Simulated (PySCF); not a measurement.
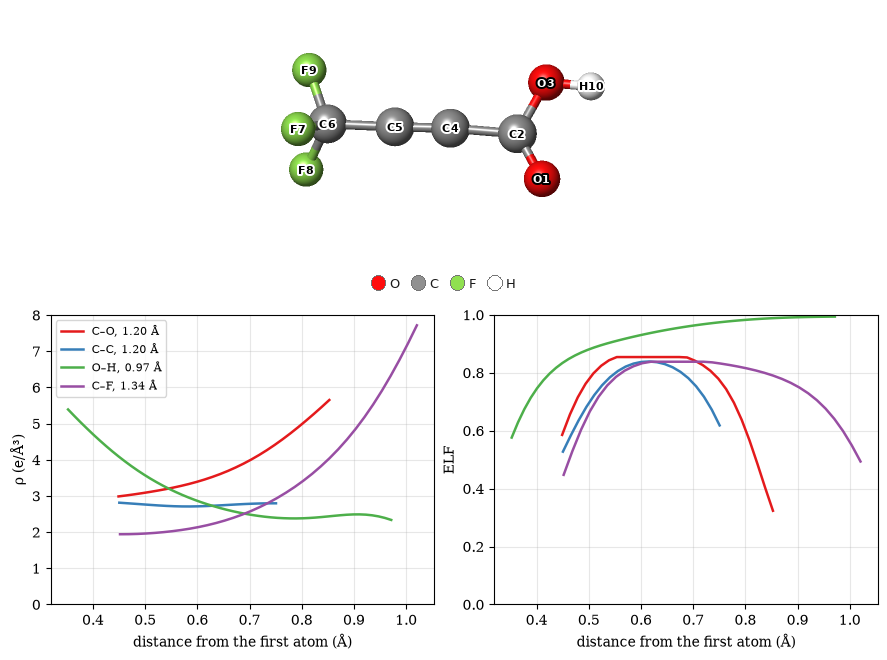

The picture shows: C4HF3O2. Total electron density and electron localisation function along straight lines between neighbouring atoms. The curves leave out the atomic cores. The structure is drawn too.

Geometry: GFN2-xTB.

Level of theory: PBE0/pcSseg-1, SCF density, gas phase, non-relativistic (PySCF 2.14.0).

| atom | x (Å) | y (Å) | z (Å) |
| --- | --- | --- | --- |
| O | -2.3915 | -0.4177 | -1.1748 |
| C | -1.8960 | -0.2612 | -0.0968 |
| O | -2.5530 | -0.2390 | 1.0570 |
| C | -0.4692 | -0.0677 | 0.1092 |
| C | 0.7180 | 0.0827 | 0.2092 |
| C | 2.1598 | 0.2711 | 0.3583 |
| F | 2.5830 | 1.3689 | -0.2796 |
| F | 2.8490 | -0.7644 | -0.1354 |
| F | 2.5138 | 0.4022 | 1.6433 |
| H | -3.5050 | -0.3704 | 0.9158 |

Question: What kind of bonding do the profiles show?

Answer: C–O (1.20 Å): ρ at the midpoint is about 3.4 e/Å³; the ELF peaks at about 0.85 between the atoms; a short, multiple covalent bond.
C–C (1.20 Å): ρ is about 2.7 e/Å³ halfway; the ELF peaks at about 0.85 between the atoms; a short, multiple covalent bond.
O–H (0.97 Å): ρ is about 3.7 e/Å³ halfway; the ELF climbs to about 1 towards the hydrogen, as it does in any bond to H; an ordinary covalent bond to hydrogen.
C–F (1.34 Å): ρ at the midpoint is about 2.4 e/Å³; the ELF peaks at about 0.85 between the atoms, as expected for a shared but strongly polarised pair.

Run time: the PBE0/pcSseg-1 NMR shielding run behind this (10 atoms in its input) took 14 s of wall time on one thread of AMD EPYC 9R14, with a peak memory of 0.72 GiB. The host was shared with other jobs.
